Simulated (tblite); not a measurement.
# Geometry relaxation of BSi$_{3}$H$_{7}$O$_{3}$

BSi$_{3}$H$_{7}$O$_{3}$, computed with GFN2-xTB geometry optimisation, gas phase (tblite 0.8.0).

It belongs to a series of runs on one base structure; here: H on Si replaced by OH.

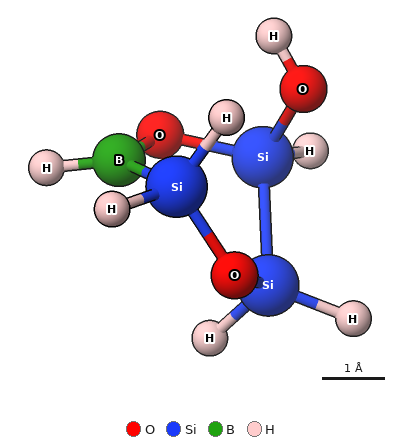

The starting structure (ball-and-stick view, seen at a tilt). Bond lengths as drawn: B–H 1.18 Å, B–O 1.46 Å, B–Si 1.93 Å, H–O 0.99 Å, H–Si 1.45 to 1.48 Å, O–Si 1.71 to 1.73 Å and Si–Si 2.24 Å.

### Input
```
{"job": {"kind": "relax", "xc": "GFN2-xTB", "basis": "xTB"}, "charge": 0, "multiplicity": 1}
O     -0.337500    -0.192000     2.074200
Si    -1.309600    -0.107200     0.653000
O     -1.048400    -1.532300    -0.256000
B      0.296400    -1.440300    -0.812200
Si     1.610700    -0.159500    -0.219200
O      1.118000     1.447500    -0.629800
Si    -0.596900     1.592100    -0.629100
H     -0.219000    -1.130400     2.350200
H     -2.684600     0.091100     1.064400
H      0.548000    -2.163400    -1.712000
H      2.824600    -0.406200    -1.037200
H      1.922200    -0.289600     1.211700
H     -1.040400     2.895500    -0.077900
H     -1.084200     1.394200    -2.002300
```

The first line tells a small driver script what to run in tblite; the rest is the geometry in Å.

Hardware: 1 CPU thread, shared host.

Run as:
```bash
OMP_NUM_THREADS=1 python <driver script> task.json out
```

### Output
```
step      E/eV     max force
  0    -608.48147    3.076
  1    -608.88462    1.671
  2    -609.05787    1.463
  3    -609.14293    0.900
  4    -609.38971    1.086
  5    -609.47530    1.018
  6    -609.61427    0.991
  7    -609.69440    0.839
  8    -609.75682    0.575
  9    -609.78997    0.427
 10    -609.81098    0.411
 11    -609.83772    0.496
 12    -609.87099    0.524
 13    -609.90145    0.474
 14    -609.92073    0.289
 15    -609.93391    0.276
 16    -609.94724    0.266
 17    -609.96050    0.267
 18    -609.97184    0.325
 19    -609.98127    0.313
 20    -609.99160    0.251
 21    -610.00400    0.292
 22    -610.01527    0.231
 23    -610.02365    0.204
 24    -610.03084    0.264
 25    -610.03931    0.293
 26    -610.04987    0.321
 27    -610.06069    0.262
 28    -610.06946    0.230
 29    -610.07776    0.259
 30    -610.08765    0.296
 31    -610.10036    0.349
 32    -610.11446    0.325
 33    -610.12740    0.220
 34    -610.13362    0.191
 35    -610.13838    0.201
 36    -610.14440    0.234
 37    -610.15450    0.256
 38    -610.16600    0.278
 39    -610.17589    0.390
 40    -610.18312    0.209
 41    -610.19155    0.253
 42    -610.19918    0.328
 43    -610.21017    0.292
 44    -610.22135    0.210
 45    -610.22687    0.191
 46    -610.23152    0.185
 47    -610.23586    0.175
 48    -610.24065    0.201
 49    -610.24792    0.228
 50    -610.25570    0.274
 51    -610.26552    0.289
 52    -610.27549    0.259
 53    -610.28568    0.232
 54    -610.29496    0.307
 55    -610.28936    0.456
 56    -610.30881    0.224
 57    -610.31531    0.200
 58    -610.33093    0.362
 59    -610.33643    0.275
 60    -610.34512    0.206
 61    -610.35473    0.250
 62    -610.35999    0.240
 63    -610.36549    0.221
 64    -610.37106    0.135
 65    -610.37340    0.140
 66    -610.37688    0.122
 67    -610.37941    0.105
 68    -610.38175    0.256
 69    -610.38379    0.297
 70    -610.38644    0.125
 71    -610.38823    0.106
 72    -610.39044    0.082
 73    -610.39279    0.120
 74    -610.39469    0.104
 75    -610.39569    0.065
 76    -610.39629    0.065
 77    -610.39682    0.060
 78    -610.39739    0.052
 79    -610.39804    0.066
 80    -610.39862    0.072
 81    -610.39920    0.063
 82    -610.39967    0.047
 83    -610.40004    0.047
 84    -610.40038    0.050
 85    -610.40081    0.062
 86    -610.40131    0.066
 87    -610.40186    0.054
 88    -610.40243    0.047
 89    -610.40277    0.032
 90    -610.40299    0.027
 91    -610.40315    0.029
 92    -610.40330    0.037
 93    -610.40356    0.059
 94    -610.40397    0.064
 95    -610.40443    0.090
 96    -610.40476    0.028
 97    -610.40498    0.077
 98    -610.40512    0.022
 99    -610.40520    0.014
100    -610.40524    0.011
101    -610.40525    0.011
102    -610.40527    0.011
103    -610.40530    0.014
104    -610.40535    0.016
105    -610.40539    0.014
106    -610.40542    0.009
```

### Trajectory as extended XYZ (Å, eV, eV/Å), 15 of the 107 frames kept, from step=0 to step=106
```
14
Properties=species:S:1:pos:R:3:forces:R:3 step=0 energy=-608.48147
O    -0.3375   -0.1920    2.0742   -1.3000  -1.4210  -1.3000
Si   -1.3096   -0.1072    0.6530    0.3850  -0.6190   1.4130
O    -1.0484   -1.5323   -0.2560    2.6160   1.6040  -0.2100
B     0.2964   -1.4403   -0.8122   -2.5700  -1.0850   0.2260
Si    1.6107   -0.1595   -0.2192    0.9490   0.9200  -0.5210
O     1.1180    1.4475   -0.6298   -1.7180  -1.4650   0.4190
Si   -0.5969    1.5921   -0.6291    1.3980   0.8640  -0.0080
H    -0.2190   -1.1304    2.3502   -0.0720   1.2010  -0.0660
H    -2.6846    0.0911    1.0644   -0.2760  -0.5900   0.0870
H     0.5480   -2.1634   -1.7120   -0.3590  -0.1750   0.2250
H     2.8246   -0.4062   -1.0372   -0.0110   0.4390   0.2290
H     1.9222   -0.2896    1.2117    0.3420   0.3370  -0.1510
H    -1.0404    2.8955   -0.0779    0.4270  -0.1880  -0.2890
H    -1.0842    1.3942   -2.0023    0.1890   0.1780  -0.0550
14
Properties=species:S:1:pos:R:3:forces:R:3 step=8 energy=-609.75682
O    -0.5522   -0.2549    2.0951   -0.2040   0.1200   0.1480
Si   -1.4441   -0.0361    0.7372    0.2000  -0.3400   0.0020
O    -0.8873   -1.2509   -0.2864   -0.5240  -0.0250   0.2360
B     0.2944   -1.5150   -0.8269   -0.0420  -0.1410  -0.0140
Si    1.7492   -0.2828   -0.3043   -0.1240   0.4030  -0.2280
O     0.9492    1.1761   -0.5720    0.1430   0.0520  -0.1420
Si   -0.6144    1.6389   -0.5882    0.2070   0.0210   0.1710
H    -0.2166   -1.0941    2.4215   -0.1890   0.2030  -0.2160
H    -2.8584   -0.2573    1.0680    0.2010  -0.2940  -0.1850
H     0.3004   -2.3609   -1.6654    0.0380   0.0490   0.1540
H     2.9954   -0.1662   -1.0698   -0.0710   0.1190  -0.0570
H     2.0871   -0.1120    1.1090    0.1790  -0.1190   0.1650
H    -0.8174    3.0241   -0.1374    0.2970  -0.1200  -0.0350
H    -0.9862    1.4908   -2.0025   -0.1110   0.0710   0.0010
14
Properties=species:S:1:pos:R:3:forces:R:3 step=15 energy=-609.93391
O    -0.6915   -0.2001    2.1615    0.0400   0.0690   0.0230
Si   -1.4714   -0.0394    0.7340   -0.0370  -0.2360   0.0340
O    -0.9274   -1.2857   -0.2362    0.1020   0.0770   0.0860
B     0.2547   -1.5232   -0.7902    0.2120  -0.0720   0.0040
Si    1.7463   -0.2546   -0.3485    0.0010   0.0230  -0.0750
O     0.9712    1.1957   -0.6316    0.0700  -0.0980   0.0870
Si   -0.5893    1.6407   -0.5506    0.1200   0.1600  -0.0100
H    -0.2768   -1.0315    2.3889   -0.0390   0.0730   0.0400
H    -2.8294   -0.4981    0.9712   -0.2080   0.0180  -0.1150
H     0.2557   -2.4099   -1.5805    0.1250   0.0260   0.0750
H     2.9838   -0.0475   -1.1138   -0.1460  -0.0680  -0.0920
H     2.1860   -0.1325    1.0645   -0.0860  -0.0870  -0.0800
H    -0.6022    3.0335   -0.1441    0.0660   0.1480   0.1910
H    -1.0103    1.5521   -1.9468   -0.2180  -0.0320  -0.1670
14
Properties=species:S:1:pos:R:3:forces:R:3 step=23 energy=-610.02365
O    -0.7738   -0.1294    2.1698   -0.0480  -0.0100   0.0420
Si   -1.4969   -0.0539    0.7061   -0.0520  -0.1940  -0.0310
O    -0.8515   -1.3169   -0.1700    0.0010  -0.0020  -0.0810
B     0.3197   -1.5579   -0.7484    0.0230   0.0370  -0.1200
Si    1.7538   -0.2371   -0.4001    0.0780  -0.0390  -0.0050
O     0.9598    1.2065   -0.6251    0.0080  -0.1350  -0.0240
Si   -0.5966    1.6809   -0.5236    0.0760   0.0170   0.0780
H    -0.3340   -0.9394    2.4285   -0.0640   0.0910   0.0600
H    -2.8716   -0.5640    0.8204    0.1100   0.1210  -0.0420
H     0.3557   -2.4680   -1.5117   -0.0250  -0.0230   0.1620
H     2.9293   -0.0498   -1.2606   -0.0880   0.0140   0.0620
H     2.1865   -0.2162    1.0231    0.0570   0.0900  -0.1740
H    -0.4514    3.0527   -0.0319   -0.1110  -0.0890  -0.0010
H    -1.1296    1.5922   -1.8987    0.0340   0.1220   0.0730
14
Properties=species:S:1:pos:R:3:forces:R:3 step=30 energy=-610.08765
O    -0.9638   -0.0599    2.1951    0.0400  -0.1860  -0.0140
Si   -1.4991   -0.1141    0.6575   -0.2610   0.1390  -0.0170
O    -0.7792   -1.3534   -0.1675    0.0180  -0.0650   0.1300
B     0.3892   -1.6083   -0.7463   -0.1680  -0.1920   0.1080
Si    1.7851   -0.2559   -0.5016    0.1780   0.0420   0.1050
O     0.9324    1.1452   -0.6522    0.0270   0.1840  -0.1100
Si   -0.5915    1.6802   -0.4325    0.0040   0.1850  -0.1770
H    -0.4491   -0.7796    2.5521   -0.0470  -0.0390   0.1200
H    -2.8847   -0.5937    0.6176    0.0770   0.0130   0.0160
H     0.4368   -2.6198   -1.3489    0.0380  -0.1170  -0.0810
H     2.8891   -0.0121   -1.4285    0.0290  -0.0090   0.0000
H     2.2941   -0.2184    0.8975    0.0690   0.0380  -0.1600
H    -0.3506    3.0191    0.1062   -0.1000  -0.0640   0.0870
H    -1.2094    1.7700   -1.7707    0.0950   0.0720  -0.0070
14
Properties=species:S:1:pos:R:3:forces:R:3 step=38 energy=-610.16600
O    -1.2148   -0.0804    2.1887   -0.0660   0.0990   0.1810
Si   -1.5177   -0.1423    0.5936    0.1030   0.1090   0.1100
O    -0.6943   -1.4264   -0.0385    0.1030  -0.0620  -0.1320
B     0.4456   -1.7019   -0.6611    0.0690   0.0390   0.0770
Si    1.8113   -0.2535   -0.6516   -0.0030  -0.1660   0.0840
O     0.9138    1.1272   -0.7651   -0.0250   0.1730  -0.0400
Si   -0.5640    1.7133   -0.3906   -0.1330  -0.0670  -0.1560
H    -0.6654   -0.6411    2.7309   -0.0790  -0.1050  -0.1720
H    -2.8787   -0.6288    0.3829   -0.0730   0.0070   0.0000
H     0.5334   -2.7974   -1.1180    0.0210   0.1220   0.0600
H     2.8460    0.0051   -1.6535   -0.0520  -0.0500  -0.0790
H     2.5008   -0.1747    0.6665   -0.0490   0.0600  -0.1020
H    -0.2965    2.9411    0.3737   -0.0160  -0.1210  -0.0230
H    -1.2202    2.0595   -1.6801    0.1990  -0.0380   0.1910
14
Properties=species:S:1:pos:R:3:forces:R:3 step=45 energy=-610.22687
O    -1.4279   -0.0626    2.2255    0.0350  -0.0410  -0.0990
Si   -1.5299   -0.1451    0.6004    0.0710   0.0050  -0.1220
O    -0.6096   -1.4282    0.0971   -0.0040   0.0350  -0.0010
B     0.5176   -1.7115   -0.5466   -0.1220   0.0340   0.0030
Si    1.8180   -0.2335   -0.7615   -0.0030  -0.1730  -0.0140
O     0.8935    1.1283   -0.8723    0.0560   0.0350   0.0260
Si   -0.5500    1.7006   -0.3732   -0.0350  -0.0360   0.0290
H    -0.8843   -0.6599    2.7334   -0.0600  -0.0470   0.0120
H    -2.8558   -0.6490    0.2343   -0.0220   0.0020   0.0220
H     0.6302   -2.8383   -0.9049    0.0460   0.0600   0.0610
H     2.7541   -0.0501   -1.8699   -0.0660  -0.0160  -0.0950
H     2.6203   -0.0889    0.4657    0.0930   0.1250   0.1110
H    -0.2632    2.7902    0.5646    0.0680   0.0770   0.0050
H    -1.1137    2.2474   -1.6149   -0.0570  -0.0590   0.0610
14
Properties=species:S:1:pos:R:3:forces:R:3 step=53 energy=-610.28568
O    -1.6918   -0.0489    2.1515    0.0370   0.0150   0.0080
Si   -1.5403   -0.1571    0.5364    0.0470  -0.0140  -0.1300
O    -0.5370   -1.4424    0.2266    0.0680   0.1330  -0.1480
B     0.6020   -1.7194   -0.3994    0.0110   0.0040   0.2260
Si    1.8459   -0.2404   -0.8817   -0.1230  -0.0430  -0.1200
O     0.9108    1.1217   -0.9383   -0.0720   0.0710   0.0230
Si   -0.4611    1.7007   -0.2856   -0.1910  -0.0420   0.1250
H    -1.2583   -0.6523    2.7480   -0.0440  -0.0940   0.0390
H    -2.7934   -0.6989   -0.0092    0.0470   0.0200   0.0020
H     0.8161   -2.8783   -0.5300    0.0610   0.0060  -0.0470
H     2.4813   -0.1393   -2.2119   -0.0170  -0.0850   0.2110
H     2.8214    0.0838    0.1834    0.0600  -0.0560  -0.1240
H    -0.0755    2.6498    0.7634    0.1080   0.0920   0.0150
H    -1.1207    2.4205   -1.3752    0.0090  -0.0080  -0.0780
14
Properties=species:S:1:pos:R:3:forces:R:3 step=61 energy=-610.35473
O    -1.8511   -0.0596    2.0862    0.0770  -0.0980   0.1660
Si   -1.5426   -0.1559    0.4930    0.0580  -0.0120  -0.0160
O    -0.4765   -1.4128    0.3138    0.0170   0.0830   0.0100
B     0.7245   -1.6759   -0.1820   -0.0920  -0.1220  -0.0650
Si    1.8079   -0.2088   -0.9622    0.1090  -0.1000  -0.2020
O     0.8686    1.1510   -0.9760    0.0140  -0.1140   0.0900
Si   -0.4238    1.7425   -0.1755   -0.0530  -0.1230  -0.0950
H    -1.6902   -0.7900    2.6863   -0.1070   0.0960  -0.1470
H    -2.6961   -0.7453   -0.2097    0.0660   0.0380   0.0130
H     1.0289   -2.8312   -0.1501    0.0580   0.2210   0.0280
H     2.1689   -0.3235   -2.3942   -0.0500   0.0400   0.1690
H     3.0197    0.2191   -0.2360   -0.0350  -0.0350  -0.0140
H     0.1448    2.5594    0.9077   -0.0580   0.0710  -0.0400
H    -1.0837    2.5305   -1.2234   -0.0040   0.0550   0.1020
14
Properties=species:S:1:pos:R:3:forces:R:3 step=68 energy=-610.38175
O    -1.8729   -0.0713    2.0766   -0.0230  -0.2050   0.0910
Si   -1.5205   -0.1564    0.4916    0.0100  -0.0780  -0.0400
O    -0.4522   -1.4160    0.3415    0.1110   0.0780   0.0020
B     0.7725   -1.6518   -0.1100    0.0120  -0.0590  -0.0080
Si    1.8066   -0.2282   -1.0177   -0.0370   0.0680   0.0300
O     0.8721    1.1362   -0.9594   -0.0520   0.0250   0.0380
Si   -0.4018    1.7417   -0.1382    0.0440  -0.0130  -0.0530
H    -1.9327   -0.8608    2.6217   -0.0260   0.2040  -0.1520
H    -2.6325   -0.7183   -0.2993    0.0510   0.0080   0.0930
H     1.1802   -2.7563    0.0504   -0.0630   0.0280   0.0360
H     2.0020   -0.4128   -2.4638    0.0250   0.0580  -0.0310
H     3.0826    0.2457   -0.4426   -0.0770  -0.1000  -0.0320
H     0.1867    2.5492    0.9419   -0.0330   0.0280  -0.0250
H    -1.0906    2.5985   -1.1149    0.0590  -0.0430   0.0500
14
Properties=species:S:1:pos:R:3:forces:R:3 step=76 energy=-610.39629
O    -1.9057   -0.0701    2.0620   -0.0330  -0.0030   0.0210
Si   -1.5019   -0.1642    0.4917    0.0070   0.0010   0.0040
O    -0.4055   -1.3975    0.3916   -0.0220  -0.0080  -0.0120
B     0.7987   -1.6547   -0.0950    0.0010   0.0190  -0.0130
Si    1.7851   -0.2386   -1.0660   -0.0260  -0.0030  -0.0110
O     0.8752    1.1403   -0.9602   -0.0220  -0.0260   0.0310
Si   -0.3910    1.7418   -0.1264    0.0160   0.0150   0.0060
H    -2.0337   -0.8572    2.5895   -0.0190   0.0340  -0.0040
H    -2.5912   -0.7567   -0.3031    0.0290   0.0040   0.0230
H     1.2116   -2.7411    0.1378    0.0310  -0.0020  -0.0240
H     1.9705   -0.3696   -2.5184   -0.0210   0.0150  -0.0170
H     3.0762    0.1759   -0.4968    0.0420   0.0090   0.0150
H     0.1979    2.5661    0.9390    0.0040  -0.0120   0.0290
H    -1.0866    2.6252   -1.0680    0.0130  -0.0420  -0.0480
14
Properties=species:S:1:pos:R:3:forces:R:3 step=83 energy=-610.40004
O    -1.9397   -0.0672    2.0591    0.0140   0.0120  -0.0080
Si   -1.4902   -0.1617    0.5006   -0.0280  -0.0250   0.0200
O    -0.3879   -1.3911    0.4115    0.0210  -0.0160   0.0120
B     0.8132   -1.6491   -0.0846   -0.0040   0.0140  -0.0060
Si    1.7782   -0.2448   -1.0883    0.0170   0.0150  -0.0100
O     0.8757    1.1336   -0.9497    0.0180   0.0380   0.0200
Si   -0.3807    1.7467   -0.1131   -0.0260  -0.0300   0.0000
H    -2.1043   -0.8534    2.5766   -0.0150   0.0150   0.0120
H    -2.5624   -0.7689   -0.3032   -0.0010   0.0070  -0.0160
H     1.2531   -2.7203    0.1692   -0.0200  -0.0120  -0.0090
H     1.9251   -0.3553   -2.5476   -0.0090  -0.0030   0.0080
H     3.0841    0.1585   -0.5388    0.0140   0.0070  -0.0150
H     0.2079    2.5606    0.9616   -0.0010   0.0000  -0.0130
H    -1.0728    2.6119   -1.0756    0.0210  -0.0220   0.0060
14
Properties=species:S:1:pos:R:3:forces:R:3 step=91 energy=-610.40315
O    -1.9578   -0.0660    2.0552    0.0000   0.0260   0.0010
Si   -1.4836   -0.1766    0.5068   -0.0040   0.0120  -0.0050
O    -0.3692   -1.3948    0.4307    0.0130  -0.0080  -0.0110
B     0.8310   -1.6428   -0.0750   -0.0110   0.0070   0.0050
Si    1.7781   -0.2412   -1.1022    0.0130  -0.0040   0.0160
O     0.9028    1.1473   -0.9154    0.0060  -0.0010   0.0070
Si   -0.3752    1.7355   -0.0952   -0.0110  -0.0020  -0.0070
H    -2.1835   -0.8300    2.5823    0.0020  -0.0060  -0.0140
H    -2.5447   -0.7721   -0.3217    0.0200  -0.0140   0.0150
H     1.2827   -2.7069    0.1863   -0.0090  -0.0200  -0.0080
H     1.8644   -0.3498   -2.5661   -0.0040  -0.0080  -0.0090
H     3.1078    0.1517   -0.6062    0.0120  -0.0040  -0.0110
H     0.2072    2.5600    0.9722   -0.0140   0.0140   0.0200
H    -1.0609    2.5853   -1.0738   -0.0130   0.0080   0.0000
14
Properties=species:S:1:pos:R:3:forces:R:3 step=98 energy=-610.40512
O    -1.9469   -0.0493    2.0582    0.0000   0.0070   0.0020
Si   -1.4760   -0.1776    0.5108    0.0150   0.0040  -0.0080
O    -0.3617   -1.3959    0.4318   -0.0040  -0.0070   0.0100
B     0.8340   -1.6482   -0.0810    0.0030   0.0090  -0.0050
Si    1.7864   -0.2394   -1.0944    0.0160  -0.0050  -0.0110
O     0.9289    1.1565   -0.8736    0.0100  -0.0080  -0.0040
Si   -0.3778    1.7370   -0.0935    0.0060   0.0170   0.0070
H    -2.2032   -0.8072    2.5795    0.0000  -0.0140   0.0140
H    -2.5351   -0.7901   -0.3040   -0.0150  -0.0100  -0.0130
H     1.2701   -2.7258    0.1513   -0.0010  -0.0040   0.0010
H     1.8463   -0.3429   -2.5620   -0.0150   0.0020   0.0060
H     3.1337    0.1356   -0.6334   -0.0120   0.0030   0.0070
H     0.1681    2.5823    0.9781   -0.0110   0.0030  -0.0060
H    -1.0675    2.5645   -1.0900    0.0090   0.0030  -0.0010
14
Properties=species:S:1:pos:R:3:forces:R:3 step=106 energy=-610.40542
O    -1.9409   -0.0484    2.0599   -0.0020   0.0050  -0.0040
Si   -1.4747   -0.1783    0.5107    0.0030   0.0010   0.0020
O    -0.3617   -1.3979    0.4317    0.0000  -0.0010   0.0010
B     0.8324   -1.6506   -0.0850    0.0000  -0.0050   0.0000
Si    1.7879   -0.2395   -1.0914   -0.0010  -0.0060   0.0030
O     0.9351    1.1580   -0.8643    0.0030   0.0020   0.0040
Si   -0.3781    1.7384   -0.0951   -0.0050   0.0020   0.0020
H    -2.1952   -0.8045    2.5852    0.0040  -0.0080   0.0020
H    -2.5360   -0.7942   -0.3011    0.0000   0.0040  -0.0020
H     1.2642   -2.7323    0.1374   -0.0020   0.0010   0.0040
H     1.8393   -0.3387   -2.5591    0.0000   0.0020  -0.0040
H     3.1335    0.1329   -0.6258    0.0020   0.0010  -0.0020
H     0.1529    2.5936    0.9756    0.0010  -0.0020  -0.0010
H    -1.0594    2.5611   -1.1009   -0.0030   0.0010  -0.0040
```

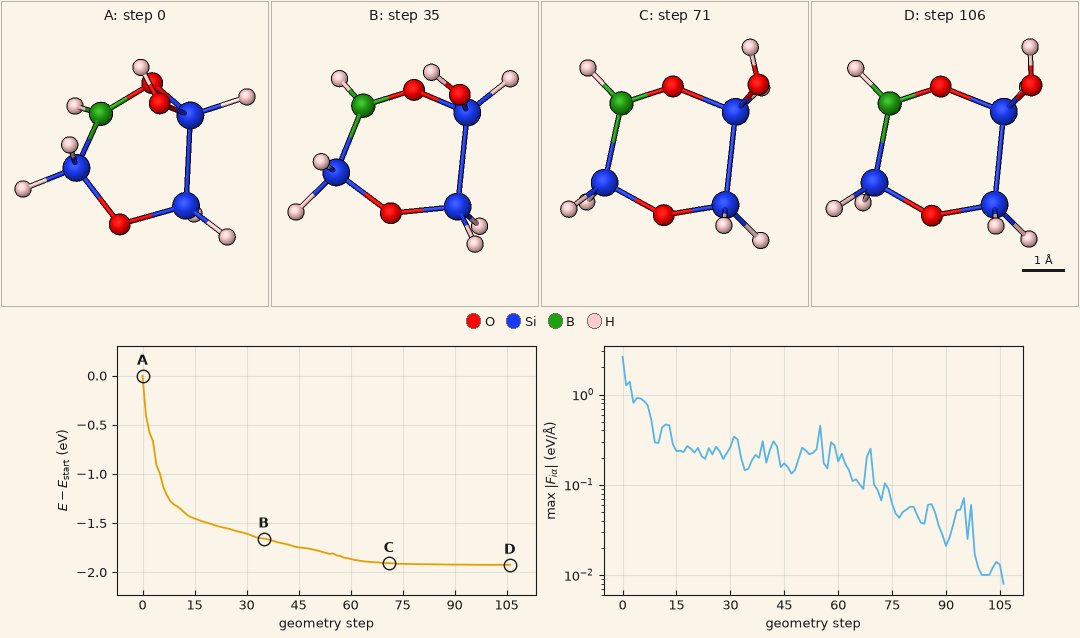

Frames of the relaxation (ball-and-stick view, seen at a tilt) above the curves, on which the letters mark them (steps are counted from 0).

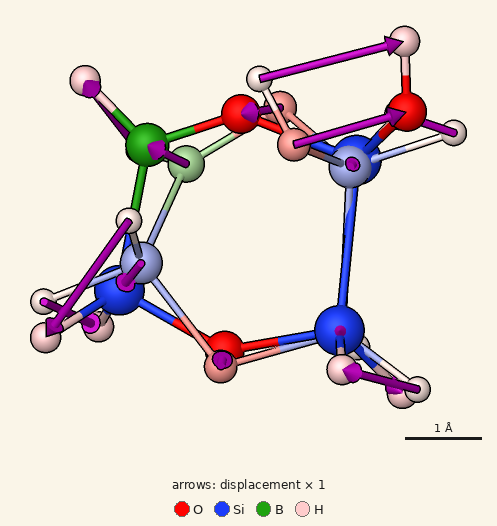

Start (faint) and end (solid) with the displacements as pink arrows, at true length (ball-and-stick view, seen at a tilt). The two geometries are laid on each other by the best rigid fit. The energy falls by 1.924 eV in 106 geometry steps. Largest force component: 2.6 eV/Å at the start, 0.008 eV/Å at the end. The largest move after the best rigid fit is that of H12, 2.25 Å. By element the largest moves are H 2.25 Å, O 1.61 Å, B 0.97 Å, Si 0.88 Å. Among the contacts that change: O3–B4 1.458 → 1.325 Å, O1–Si2 1.724 → 1.623 Å, O6–Si7 1.721 → 1.629 Å, Si5–O6 1.730 → 1.653 Å. Among the angles that change: Si2–O3–B4 106.9° → 140.0°, Si5–O6–Si7 111.2° → 141.5°, O3–Si2–H9 114.2° → 98.7°. (Atoms are counted from 1 in the order of the input.)

### Key numbers

| quantity | value |
| --- | --- |
| outcome | converged |
| total energy | −610.4054 eV |
| wall time | 1.4 s |
| peak memory | 0.18 GiB |

Hardware: one thread of Arm Neoverse N1. The machine was shared with other jobs.
